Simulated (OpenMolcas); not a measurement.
# Excited-state calculation of InN₂H₅ (part 1 of 3)

System: InN₂H₅.
Method: CASPT2/ANO-R1, sfX2C (OpenMolcas 26.06).

Some settings of this run were made unusual or wrong on purpose. The geometry comes from this level: PBE0-D4/def2-TZVP.

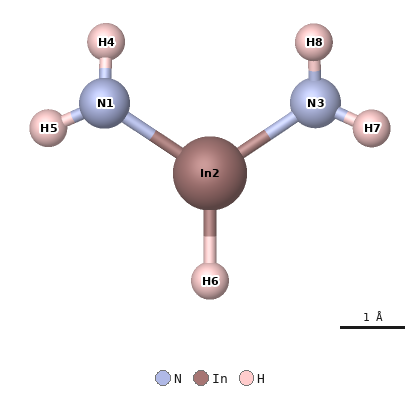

The structure as given in the input (ball-and-stick view, seen on its broad side; atoms are numbered from 1 in the order of the input). Sticks mark near contacts.

**The input**
```
&GATEWAY
  Coord
  8
  angstrom
  N       -0.969700       0.858000      -1.127000
  In       0.248000       0.564800       0.455500
  N        0.742700      -1.375200       0.709600
  H       -1.482100       0.076800      -1.506600
  H       -1.538200       1.689200      -1.171800
  H        0.799000       1.819200       1.467500
  H        1.570900      -1.614700       1.231800
  H        0.629500      -2.018100      -0.059000
  Basis=ANO-R1
  Group=NoSym
  RICD

&SEWARD

&RASSCF
  FileOrb=$CurrDir/step2.RasOrb
  Spin=1
  Nactel=2 0 0
  Inactive=33
  Ras2=2
  CIRoot=3 3 1
  OrbListing=Nothing
  StateAverage

&CASPT2
  Multistate=all
```

Machine: 1 thread of Intel Xeon (Granite Rapids), 64 GiB of memory available, shared host.

Run as:
```bash
export MOLCAS_MEM=1860
pymolcas step8.inp > step8.log
```

**What the program printed**
```
--- Start Module: gateway ---

                                              &GATEWAY

                       available to each process: 1.9 GB of memory, 1 thread

++    Symmetry information:
      ---------------------

                    Character Table for C1

                             E
                    a        1  x, y, xy, Rz, z, xz, Ry, yz, Rx, I
--

++    Basis set information:
      ----------------------

      Basis set label: N.ANO-R...3S2P1D.

      Electronic valence basis set:
      ------------------
      Associated Effective Charge   7.000000 au
      Associated Actual Charge      7.000000 au
      Nuclear Model: Finite nucleus - Gaussian distribution
        Gaussian exponent, Xi/bohr**(-2):  6.28656E+08

      Shell  nPrim  nBasis  Cartesian Spherical Contaminant
         s      13       3        X
         p       8       2        X
         d       4       1                 X

      Basis set label: IN.ANO-R...6S5P3D1F.

      Electronic valence basis set:
      ------------------
      Associated Effective Charge  49.000000 au
      Associated Actual Charge     49.000000 au
      Nuclear Model: Finite nucleus - Gaussian distribution
        Gaussian exponent, Xi/bohr**(-2):  1.95486E+08

      Shell  nPrim  nBasis  Cartesian Spherical Contaminant
         s      23       6        X
         p      18       5        X
         d      12       3                 X
         f       6       1                 X

      Basis set label: N.ANO-R...3S2P1D.

      Electronic valence basis set:
      ------------------
      Associated Effective Charge   7.000000 au
      Associated Actual Charge      7.000000 au
      Nuclear Model: Finite nucleus - Gaussian distribution
        Gaussian exponent, Xi/bohr**(-2):  6.28656E+08

      Shell  nPrim  nBasis  Cartesian Spherical Contaminant
         s      13       3        X
         p       8       2        X
         d       4       1                 X

      Basis set label: H.ANO-R...2S1P.

      Electronic valence basis set:
      ------------------
      Associated Effective Charge   1.000000 au
      Associated Actual Charge      1.000000 au
      Nuclear Model: Finite nucleus - Gaussian distribution
        Gaussian exponent, Xi/bohr**(-2):  2.12482E+09

      Shell  nPrim  nBasis  Cartesian Spherical Contaminant
         s       7       2        X
         p       4       1        X
--

++    Molecular structure info:
      -------------------------

                    ************************************************
                    **** Cartesian Coordinates / bohr, angstrom ****
                    ************************************************

     Center  Label                x              y              z                     x              y              z
        1      N1              -1.832467       1.621385      -2.129721             -0.969700       0.858000      -1.127000
        2      IN2              0.468652       1.067317       0.860770              0.248000       0.564800       0.455500
        3      N3               1.403500      -2.598751       1.340950              0.742700      -1.375200       0.709600
        4      H4              -2.800763       0.145131      -2.847061             -1.482100       0.076800      -1.506600
        5      H5              -2.906777       3.192125      -2.214381             -1.538200       1.689200      -1.171800
        6      H6               1.509891       3.437790       2.773173              0.799000       1.819200       1.467500
        7      H7               2.968571      -3.051341       2.327765              1.570900      -1.614700       1.231800
        8      H8               1.189583      -3.813656      -0.111494              0.629500      -2.018100      -0.059000

                    ***************************************
                    *    InterNuclear Distances / bohr    *
                    ***************************************

               1 N1            2 IN2           3 N3            4 H4            5 H5            6 H6
    1 N1       0.000000
    2 IN2      3.813815        0.000000
    3 N3       6.350322        3.813735        0.000000
    4 H4       1.905649        5.028670        6.537901        0.000000
    5 H5       1.904871        5.036356        8.046932        3.113792        0.000000
    6 H6       6.205567        3.218789        6.205031        7.810914        6.666559        0.000000
    7 H7       8.046957        5.036369        1.904754        8.383404        9.702147        6.665955
    8 H8       6.538020        5.028811        1.905609        6.251255        8.383512        7.810722

               7 H7            8 H8
    7 H7       0.000000
    8 H8       3.113825        0.000000

                    *******************************************
                    *    InterNuclear Distances / angstrom    *
                    *******************************************

               1 N1            2 IN2           3 N3            4 H4            5 H5            6 H6
    1 N1       0.000000
    2 IN2      2.018184        0.000000
    3 N3       3.360446        2.018141        0.000000
    4 H4       1.008426        2.661057        3.459708        0.000000
    5 H5       1.008014        2.665125        4.258253        1.647748        0.000000
    6 H6       3.283845        1.703310        3.283561        4.133358        3.527791        0.000000
    7 H7       4.258266        2.665132        1.007953        4.436307        5.134155        3.527471
    8 H8       3.459771        2.661132        1.008405        3.308022        4.436363        4.133256

               7 H7            8 H8
    7 H7       0.000000
    8 H8       1.647765        0.000000

                    **************************************
                    *    Valence Bond Angles / degree    *
                    **************************************
                          Atom centers                 Phi
                      4 H4       1 N1       5 H5       109.60
                      7 H7       3 N3       8 H8       109.61
--

            Nuclear Potential Energy            264.29372275 au

--- Stop Module: gateway /rc=_RC_ALL_IS_WELL_ ---
--- Module gateway spent 5 seconds ---

--- Start Module: seward ---

                                              &SEWARD

                       available to each process: 1.9 GB of memory, 1 thread

               SEWARD will generate:
                  Multipole Moment integrals up to order  2
                  Kinetic Energy integrals
                  Nuclear Attraction integrals (finite nuclei - Gaussian type)
                  One-Electron Hamiltonian integrals
                  Velocity integrals
                  Relativistic X2C integrals
                  Orbital angular momentum around (  0.3231   0.7358   0.5934 )
                  Velocity quadrupole around (  0.3231   0.7358   0.5934 )
                  Atomic mean-field integrals
                  RI decomposed two-electron repulsion integrals stored Cholesky style
                   - acCD auxiliary basis
                   - CD Threshold:   1.00E-04

                   Integrals are discarded if absolute value <: 1.00E-14
                   Integral cutoff threshold is set to       <: 1.00E-16

            Nuclear Potential Energy            264.29372275 au

      Basis set specifications :
      Symmetry species         a
      Basis functions           96

--- Stop Module: seward /rc=_RC_ALL_IS_WELL_ ---
--- Module seward spent 3 seconds ---

--- Start Module: rasscf ---

                                              &RASSCF

                       available to each process: 1.9 GB of memory, 1 thread

      Header of the ONEINT file:
      --------------------------

      OrdInt status: non-squared

      Cartesian coordinates in angstrom:
      -----------------------------------------------------
      No.  Label        X            Y            Z
      -----------------------------------------------------
       1   N1        -0.96970000   0.85800000  -1.12700000
       2   IN2        0.24800000   0.56480000   0.45550000
       3   N3         0.74270000  -1.37520000   0.70960000
       4   H4        -1.48210000   0.07680000  -1.50660000
       5   H5        -1.53820000   1.68920000  -1.17180000
       6   H6         0.79900000   1.81920000   1.46750000
       7   H7         1.57090000  -1.61470000   1.23180000
       8   H8         0.62950000  -2.01810000  -0.05900000
      -----------------------------------------------------
      Nuclear repulsion energy =  264.29372275

++    Wave function specifications:
      -----------------------------

      Number of closed shell electrons          66
      Number of electrons in active shells       2
      Max number of holes in RAS1 space          0
      Max nr of electrons in RAS3 space          0
      Number of inactive orbitals               33
      Number of active orbitals                  2
      Number of secondary orbitals              61
      Spin quantum number                      0.0
      State symmetry                             1
--

++    Orbital specifications:
      -----------------------

      Symmetry species                           1
                                                 a
      Frozen orbitals                            0
      Inactive orbitals                         33
      Active orbitals                            2
      RAS1 orbitals                              0
      RAS2 orbitals                              2
      RAS3 orbitals                              0
      Secondary orbitals                        61
      Deleted orbitals                           0
      Number of basis functions                 96
--

++    CI expansion specifications:
      ----------------------------

      Number of CSFs                             3
      Number of spin combinations                3
      Number of determinants                     4
      Number of root(s) required                 3
      Root chosen for geometry opt.              3
      CI roots used                              1     2     3
      weights                                0.333 0.333 0.333
      highest root included in the CI            3
      max. size of the explicit Hamiltonian      3
--

++    Optimization specifications:
      ----------------------------

      RASSCF algorithm: LK RI/DF
      Maximum number of macro iterations       200
      Maximum number of SX iterations          100
      Threshold for RASSCF energy            1.000E-08
      Threshold for max MO rotation          1.000E-01
      Threshold for max BLB element          1.000E-04
      Level shift parameter                  5.000E-01
      Make Quasi-Newton update
--

      The MO-coefficients are taken from the file:
      step2.RasOrb
      Title: RASSCF average (pseudo-natural) orbitals

      Total molecular charge    0.00

      ************************************************************************************************************************
      *                                            Wave function control section                                             *
      ************************************************************************************************************************

                                         RASSCF iterations: Energy and convergence statistics
                                         ----------------------------------------------------

          iter iter root      energy       change     param      element    value   shift minimum  type update hh:mm:ss
 Nr of preliminary CI iterations:   1
      Total energies have been shifted. Add                -5000.00 au
        1   1    3    0  -989.94414031    0.00E+00   7.30E-06   33  45 1 -7.25E-06   0.30   0.00    SX    NO    0:00:00
        2   1    3    0  -989.94414031   -7.83E-10   5.94E-06   29  35 1  4.09E-06   0.30   0.00    SX    NO    0:00:00
        3   1    3    0  -989.94414031   -3.64E-10   5.26E-06   29  35 1  3.47E-06   0.30   0.00    SX    NO    0:00:00
        4   1    3    0  -989.94414031   -2.41E-10   4.74E-06   29  35 1  2.98E-06   0.30   0.00    SX    NO    0:00:00
      Convergence after  4 iterations
        5   1    3    0  -989.94414031   -1.93E-10   4.74E-06   29  35 1  2.56E-06   0.30   0.00    SX    NO    0:00:00

      ************************************************************************************************************************
                                                      Wave function printout:
                       occupation of active orbitals, and spin coupling of open shells (u,d: Spin up or down)
      ************************************************************************************************************************

      Note: transformation to natural orbitals
      has been made, which may change the order of the CSFs.

      printout of CI-coefficients larger than  0.05 for root  1
      energy=   -5990.176192
      conf/sym  11     Coeff  Weight
             1  20   0.15914 0.02532
             2  ud  -0.55714 0.31040
             3  02   0.81503 0.66427

      printout of CI-coefficients larger than  0.05 for root  2
      energy=   -5989.995934
      conf/sym  11     Coeff  Weight
             1  20  -0.57684 0.33274
             2  ud   0.61750 0.38131
             3  02   0.53474 0.28595

      printout of CI-coefficients larger than  0.05 for root  3
      energy=   -5989.660294
      conf/sym  11     Coeff  Weight
             1  20   0.80121 0.64194
             2  ud   0.55524 0.30829
             3  02   0.22311 0.04978

      Natural orbitals and occupation numbers for root  1
      sym 1:   0.001301   1.998699

      Natural orbitals and occupation numbers for root  2
      sym 1:   1.059503   0.940497

      Natural orbitals and occupation numbers for root  3
      sym 1:   1.998788   0.001212

      ************************************************************************************************************************
      *                                                    Final results                                                     *
      ************************************************************************************************************************

++    Final optimization conditions:
      ------------------------------

      Average CI energy                           -5989.94414031
      RASSCF energy for state  3                  -5989.66029442
      Super-CI energy                                -0.00000000
      RASSCF energy change                           -0.00000000
      Max change in MO coefficients              -6.506E-06
      Max non-diagonal density matrix element     4.740E-06
      Maximum BLB matrix element                  2.560E-06
      (orbital pair  29,  35 in symmetry   1)
      Norm of electronic gradient            3.120E-01
--

      Final state energy(ies):
      ------------------------
```

The OpenMolcas run behind this (8 atoms in its input) took 15 s (wall time) on one thread of Intel Xeon 6975P-C (Granite Rapids). The machine was shared with other jobs, which can slow a run.
